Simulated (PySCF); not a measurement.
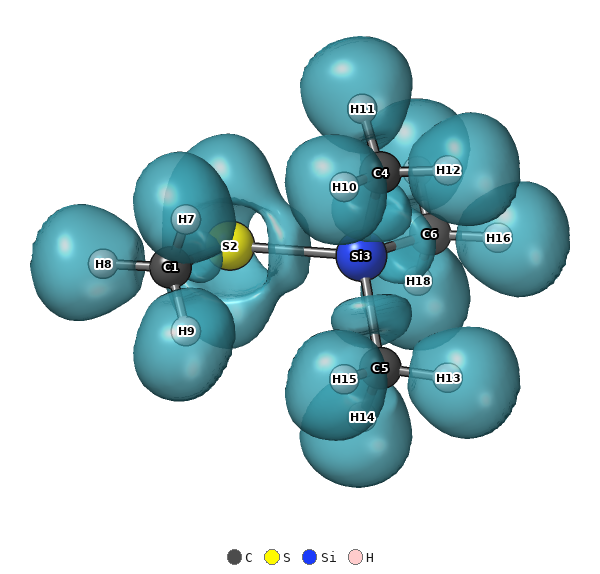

*C4H12SSi. Isosurface of the electron localisation function at 0.8 (cyan), seen at an oblique angle. Core shells and regions of very low density are left out.*

Geometry: GFN2-xTB.

These are results of B97-2/pcSseg-1, SCF density, in a chloroform solvent model, non-relativistic in PySCF, not measurements.

```xyz
18

C     2.4973    0.8365   -0.2685
S     1.6507   -0.0162    1.0994
Si   -0.3552   -0.2247    0.2760
C    -1.0749    1.5036   -0.0920
C    -0.2805   -1.2540   -1.3288
C    -1.3425   -1.1161    1.6293
H     2.0210    1.7934   -0.4549
H     3.5234    0.9900    0.0481
H     2.4741    0.2158   -1.1581
H    -0.5509    1.9922   -0.9091
H    -1.0088    2.1522    0.7772
H    -2.1212    1.4339   -0.3732
H    -1.2794   -1.4902   -1.6823
H     0.2448   -2.1920   -1.1713
H     0.2286   -0.7206   -2.1271
H    -2.3706   -1.2705    1.3188
H    -1.3531   -0.5410    2.5495
H    -0.9115   -2.0860    1.8555
```

Identify the bonds, lone pairs and shells in this picture.

At this value the surface marks out one region between bonded C–S atoms (shared pairs), three regions between bonded C–Si atoms (shared pairs), twelve regions around hydrogen nuclei and one region on S in which the atom's valence shell and bonds are merged.

Values along some short contacts:
C–S (1.82 Å): the ELF peaks at about 0.90 between the atoms, as expected for a shared electron pair. C–Si (1.90 Å): the ELF peaks at about 0.95 between the atoms (a shared electron pair).

The B97-2/pcSseg-1 NMR shielding run behind this (18 atoms in its input) took 22 s on one thread of Intel Xeon 6975P-C, with a peak memory of 0.96 GiB. The host was shared with other jobs.
